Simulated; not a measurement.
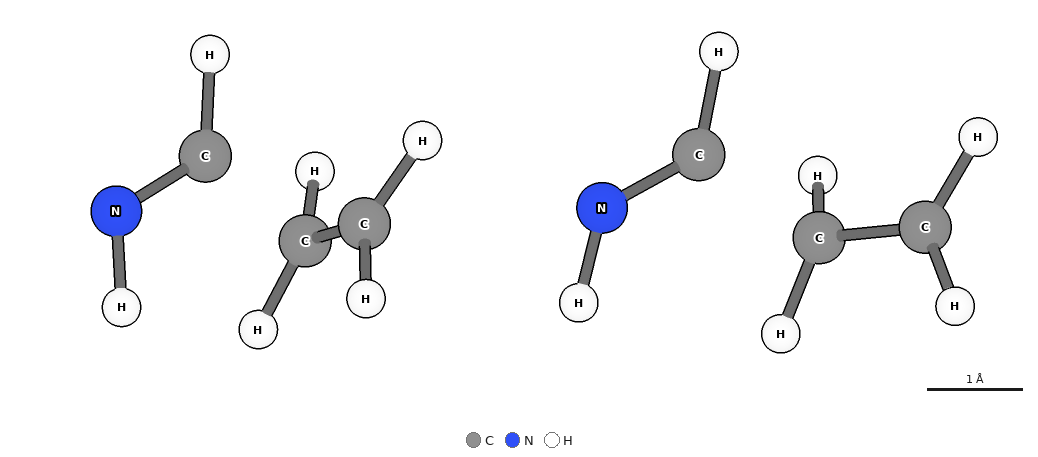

Two geometries of C3H6N (charge +1), drawn at one scale. One is the start of a relaxation, the other its converged end. Style: ball-and-stick. Shown face on.

Computed with an electronic-structure code, RKS PBE0-D4/def2-TZVP. Settings: force threshold 0.005 eV/Å; at most 200 steps.

> Which one is relaxed?

The left one is the relaxed one. The energy falls by 3.97 kcal/mol in 12 accepted moves (14 points after the start). The largest force component goes from 0.94 to 0.0046 eV/Å. The line search rejected the trial steps at points 2, 6 of the run, counted from 0. An H atom moves most after the best rigid fit: 0.76 Å. Largest moves by element: H 0.76 Å, C 0.45 Å, N 0.42 Å. Near-neighbour distances that change, for instance: C–C 2.503 → 1.820 Å, C–C 1.755 → 1.820 Å, C–H 1.111 → 1.087 Å, C–C 1.398 → 1.377 Å. Among the angles between lasting bonds that change: C–N–H 130.9° → 118.7°, C–C–H 117.3° → 121.3°, H–C–H 114.0° → 117.0°. The run took 48 s on 2 threads of Arm Neoverse V1, with other jobs on the host.
